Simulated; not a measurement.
**BFH2: molecular dynamics**

Aim: follow the molecule's vibrations and see whether its bonds hold. The start is relaxed first. Runs: 250 steps of 1 fs under a Nosé-Hoover thermostat at 1000 K; 250 steps of 0.5 fs at constant energy, with velocities drawn for 500 K. SMILES of the start: BF.

All numbers below are computed with an electronic-structure code (RKS PBE0/def2-SVP).

### 1 Starting point

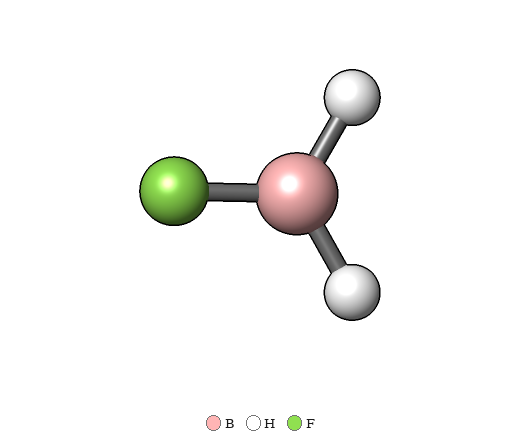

The starting structure, seen from a chosen angle (boron pink, hydrogen white, fluorine green).

Coordinates:

```xyz
4

B     0.0000    0.0000    0.0000
H     0.0000    0.0000    1.1900
H     1.0305    0.0000   -0.5950
F    -1.1431    0.0000   -0.6600
```

### 2 Preparing the start

Contents of input.yaml:

```yaml
crystal:
  periodic: [false, false, false]
  atoms:
    - { symbol: B, position_ang: [0.0, 0.0, 0.0] }
    - { symbol: H, position_ang: [0.0, 0.0, 1.19] }
    - { symbol: H, position_ang: [1.0305, 0.0, -0.595] }
    - { symbol: F, position_ang: [-1.1431, 0.0, -0.66] }
basis:
  gaussian: { orbitals: def2-SVP }
hamiltonian:
  xc: pbe0
relax:
  f_tol: 0.02
  max_steps: 40
```

Run with:

```sh
> dft run input.yaml --threads 1 --pin off --max-ram 2048MiB --backend cpu --events-out ev --progress --plain --runs-dir out
```

Standard output, shortened:

```text
Warning: RAYON_NUM_THREADS=1 ignored (pool sized by the plan → 1); use --threads N
[...]
Functional definition: PBE0
[...]
411 factors; integrals over basis functions are off by at most 4.8e-4 eV
[...]
mean field -3420.13982822 eV, -125.6878204332 hartree, gradient 5.7e-5 eV, S^2 0.000000; 0 other end points of the search recorded, 0 dependent functions left out
[...]
reference -3420.13984624 eV, -125.6878210951 hartree; 8, 8 occupied and 30, 30 virtual orbitals, 411 factors
relax step   1: F+E_penalty+E_count = -3420.13982822 eV  Δ(F+E_penalty+E_count) = +0.000e0 eV  max|allowed force component| = 4.951e-1 eV/Å  Δτ_max = 0.0000 Å  (21 SCF iters, accepted)
[...]
relax step   2: F+E_penalty+E_count = -3420.16049417 eV  Δ(F+E_penalty+E_count) = -2.067e-2 eV  max|allowed force component| = 1.211e-1 eV/Å  Δτ_max = 0.0310 Å  (22 SCF iters, accepted)
[...]
relax step   3: F+E_penalty+E_count = -3420.16201546 eV  Δ(F+E_penalty+E_count) = -1.521e-3 eV  max|allowed force component| = 1.475e-2 eV/Å  Δτ_max = 0.0117 Å  (20 SCF iters, accepted)
411 factors; integrals over basis functions are off by at most 5.1e-4 eV
[...]
mean field -3420.16201546 eV, -125.6886357990 hartree, gradient 1.5e-5 eV, S^2 0.000000; 1 other end points of the search recorded, 0 dependent functions left out
[...]
reference -3420.16203351 eV, -125.6886364623 hartree; 8, 8 occupied and 30, 30 virtual orbitals, 411 factors
Total energy: -3420.16203351 eV, -125.6886364623 hartree
Atom 0 at     0.012596    -0.000000     0.007274 Å, force     0.012481     0.000000     0.007220 eV/Å
Atom 1 at    -0.034137     0.000000     1.215656 Å, force     0.001893    -0.000000    -0.000661 eV/Å
Atom 2 at     1.035716     0.000000    -0.637392 Å, force     0.000376    -0.000000     0.001962 eV/Å
Atom 3 at    -1.126775     0.000000    -0.650538 Å, force    -0.014750    -0.000000    -0.008522 eV/Å
Dipole moment:     0.104248     0.000000     0.060187 e Å
```

It took 1.2 s on 1 thread of Intel Xeon 6975P-C (Granite Rapids), shared host; peak memory 0.1 GiB.

Relaxation path:

| step | energy from step 1 (eV) | largest force component (eV/Å) |
| --- | --- | --- |
| 1 | 0.0000 | 0.4951 |
| 2 | -0.0207 | 0.1211 |
| 3 | -0.0222 | 0.0147 |

Step 1 is the start.

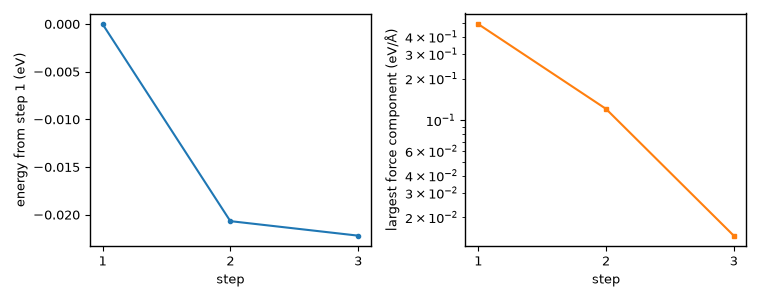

Energy and largest force along the relaxation.

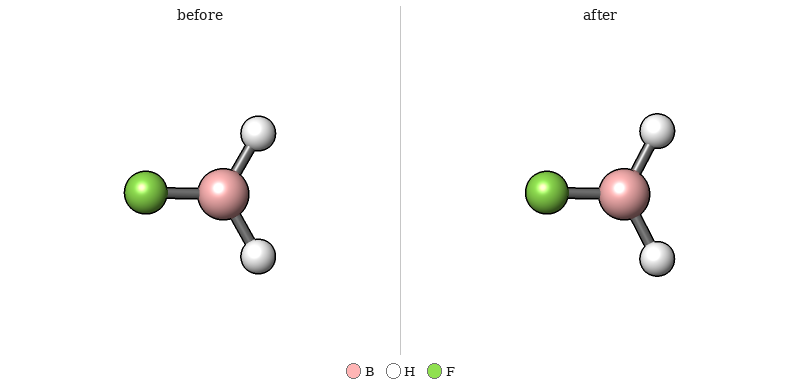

Before and after, at one scale.

After: Bond lengths: B1–H2 1.209 Å, B1–H3 1.209 Å, B1–F4 1.316 Å. Angles: H2–B1–H3 124.4°, H2–B1–F4 117.8°, H3–B1–F4 117.8°.

### 3 Run 1

250 steps of 1 fs under a Nosé-Hoover thermostat at 1000 K, from the relaxed start.

Contents of input.yaml:

```yaml
crystal:
  periodic: [false, false, false]
  atoms:
    - { symbol: B, position_ang: [0.012596, 0.0, 0.007274] }
    - { symbol: H, position_ang: [-0.034137, 0.0, 1.215656] }
    - { symbol: H, position_ang: [1.035716, 0.0, -0.637392] }
    - { symbol: F, position_ang: [-1.126775, 0.0, -0.650538] }
basis:
  gaussian: { orbitals: def2-SVP }
hamiltonian:
  xc: pbe0
md:
  timestep: 1.0
  n_steps: 250
  ensemble: nvt_nose_hoover
  temperature: 1000.0
  initial_velocities: maxwell_boltzmann
  seed: 358430
  nose_hoover: { tau: 100.0, chain_length: 3 }
```

Run with:

```sh
> dft run input.yaml --threads 1 --pin off --max-ram 2048MiB --backend cpu --events-out ev --progress --plain --runs-dir out
```

Standard output, shortened:

```text
Warning: RAYON_NUM_THREADS=1 ignored (pool sized by the plan → 1); use --threads N
[...]
[... 1 set-up line as earlier in the session ...]
[...]
411 factors; integrals over basis functions are off by at most 5.8e-4 eV
[...]
mean field -3420.16201544 eV, -125.6886357985 hartree, gradient 5.7e-5 eV, S^2 0.000000; 0 other end points of the search recorded, 0 dependent functions left out
[...]
reference -3420.16203349 eV, -125.6886364618 hartree; 8, 8 occupied and 30, 30 virtual orbitals, 411 factors
md step     0: t =     0.00 fs  T =  1000.0 K  F+E_penalty+E_count = -3420.16201544 eV  E_kin = 0.258520 eV  conserved = -3419.90349545 eV  (22 SCF iters)
[...]
md step    18: t =    18.00 fs  T =   727.6 K  F+E_penalty+E_count = -3420.08801100 eV  E_kin = 0.188098 eV  conserved = -3419.90232032 eV  (21 SCF iters)
[...]
md step    36: t =    36.00 fs  T =   430.9 K  F+E_penalty+E_count = -3420.00372998 eV  E_kin = 0.111401 eV  conserved = -3419.90160804 eV  (21 SCF iters)
[...]
md step    54: t =    54.00 fs  T =   138.1 K  F+E_penalty+E_count = -3419.91542358 eV  E_kin = 0.035690 eV  conserved = -3419.90019223 eV  (21 SCF iters)
[...]
md step    72: t =    72.00 fs  T =   239.0 K  F+E_penalty+E_count = -3419.92498011 eV  E_kin = 0.061779 eV  conserved = -3419.89988600 eV  (21 SCF iters)
md step    73: t =    73.00 fs  T =   402.9 K  F+E_penalty+E_count = -3419.96755429 eV  E_kin = 0.104165 eV  conserved = -3419.90076842 eV  (22 SCF iters)
md step    74: t =    74.00 fs  T =   592.8 K  F+E_penalty+E_count = -3420.01653475 eV  E_kin = 0.153262 eV  conserved = -3419.90175123 eV  (21 SCF iters)
```

### 4 The log goes on: dynamics from the start

Output, continued, shortened:

```text
md step    75: t =    75.00 fs  T =   753.0 K  F+E_penalty+E_count = -3420.05688966 eV  E_kin = 0.194665 eV  conserved = -3419.90221240 eV  (21 SCF iters)
[...]
md step    99: t =    99.00 fs  T =   557.6 K  F+E_penalty+E_count = -3419.96252141 eV  E_kin = 0.144140 eV  conserved = -3419.90153850 eV  (22 SCF iters)
[...]
md step   123: t =   123.00 fs  T =   957.8 K  F+E_penalty+E_count = -3420.01053731 eV  E_kin = 0.247614 eV  conserved = -3419.90122397 eV  (21 SCF iters)
[...]
md step   147: t =   147.00 fs  T =   690.9 K  F+E_penalty+E_count = -3419.85668324 eV  E_kin = 0.178618 eV  conserved = -3419.89882541 eV  (21 SCF iters)
[...]
md step   169: t =   169.00 fs  T =  1279.3 K  F+E_penalty+E_count = -3419.92688835 eV  E_kin = 0.330715 eV  conserved = -3419.89997471 eV  (21 SCF iters)
md step   170: t =   170.00 fs  T =  1193.0 K  F+E_penalty+E_count = -3419.89911679 eV  E_kin = 0.308415 eV  conserved = -3419.89867358 eV  (21 SCF iters)
```

### 5 More of the same log: dynamics from the start

The log, continued, shortened:

```text
md step   171: t =   171.00 fs  T =  1113.3 K  F+E_penalty+E_count = -3419.87419082 eV  E_kin = 0.287803 eV  conserved = -3419.89819800 eV  (21 SCF iters)
[...]
md step   191: t =   191.00 fs  T =  1032.0 K  F+E_penalty+E_count = -3419.78760884 eV  E_kin = 0.266783 eV  conserved = -3419.89755621 eV  (21 SCF iters)
[...]
md step   211: t =   211.00 fs  T =  1656.9 K  F+E_penalty+E_count = -3419.90208320 eV  E_kin = 0.428333 eV  conserved = -3419.89991732 eV  (21 SCF iters)
[...]
md step   231: t =   231.00 fs  T =  1843.9 K  F+E_penalty+E_count = -3419.92295213 eV  E_kin = 0.476676 eV  conserved = -3419.90109457 eV  (21 SCF iters)
[...]
md step   249: t =   249.00 fs  T =  1222.1 K  F+E_penalty+E_count = -3419.75023571 eV  E_kin = 0.315930 eV  conserved = -3419.89870092 eV  (21 SCF iters)
[...]
md step   250: t =   250.00 fs  T =   873.2 K  F+E_penalty+E_count = -3419.65774895 eV  E_kin = 0.225734 eV  conserved = -3419.89649367 eV  (22 SCF iters)
Total energy: -3419.65776730 eV, -125.6701050209 hartree
Atom 0 at     0.039385     0.016574    -0.059398 Å, force    -1.339997    -0.061470     3.820324 eV/Å
Atom 1 at    -0.100934     0.618929     1.046099 Å, force     0.910312     0.278552    -1.019692 eV/Å
Atom 2 at     0.885560    -0.826947    -0.088358 Å, force     0.425027    -0.012466    -1.204400 eV/Å
Atom 3 at    -1.130507     0.001606    -0.632736 Å, force     0.004659    -0.204616    -1.596231 eV/Å
Dipole moment:     0.160460     0.019968    -0.075524 e Å
```

It took 63 s on 1 thread of Intel Xeon 6975P-C (Granite Rapids), shared host; peak memory 0.095 GiB.

### 6 Frames and traces

The trajectory, every 10 steps (energies from step 0):

| time (fs) | T (K) | potential energy change (meV/atom) | conserved energy change (meV/atom) |
| --- | --- | --- | --- |
| 0.0 | 1000 | 0.0 | 0.00 |
| 10.0 | 195 | 52.9 | 0.83 |
| 20.0 | 427 | 38.2 | 0.45 |
| 30.0 | 852 | 11.1 | 0.18 |
| 40.0 | 103 | 61.4 | 0.93 |
| 50.0 | 758 | 20.4 | 0.15 |
| 60.0 | 707 | 25.4 | 0.53 |
| 70.0 | 156 | 64.4 | 0.89 |
| 80.0 | 869 | 21.3 | 0.33 |
| 90.0 | 624 | 40.6 | 0.76 |
| 100.0 | 437 | 58.2 | 0.63 |
| 110.0 | 972 | 28.8 | 0.56 |
| 120.0 | 609 | 58.6 | 0.94 |
| 130.0 | 757 | 57.2 | 0.59 |
| 140.0 | 1034 | 47.5 | 1.03 |
| 150.0 | 890 | 65.5 | 0.86 |
| 160.0 | 890 | 75.7 | 1.15 |
| 170.0 | 1193 | 65.7 | 1.21 |
| 180.0 | 1314 | 66.1 | 0.93 |
| 190.0 | 971 | 97.0 | 1.53 |
| 200.0 | 1236 | 87.1 | 1.46 |
| 210.0 | 1641 | 65.2 | 0.69 |
| 220.0 | 915 | 118.1 | 2.21 |
| 230.0 | 1941 | 53.2 | 0.55 |
| 240.0 | 1190 | 104.5 | 1.79 |
| 250.0 | 873 | 126.1 | 1.75 |

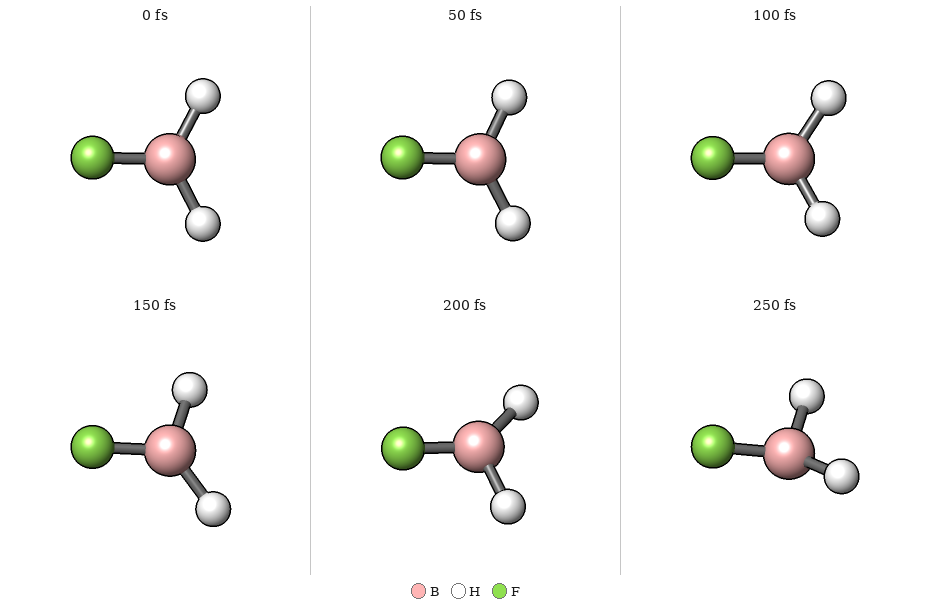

Six frames of the run, seen from a chosen angle. Sticks join atoms within a bonding distance in each frame.

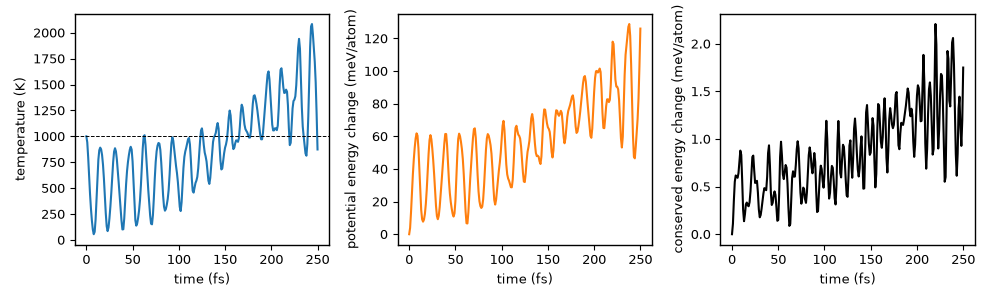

Time series of the run, each on its own scale. The dashed line is the set temperature.

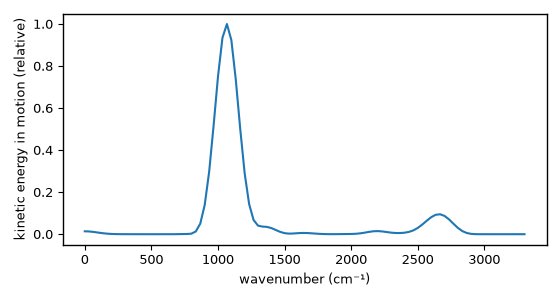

Power spectrum of the mass-weighted velocities; a run of 250 fs resolves no finer than about 270 cm⁻¹.

Maxima of the velocity power spectrum (cm⁻¹, relative height; resolution about 270 cm⁻¹): 1070 (100).

[end of part 1 of 2]
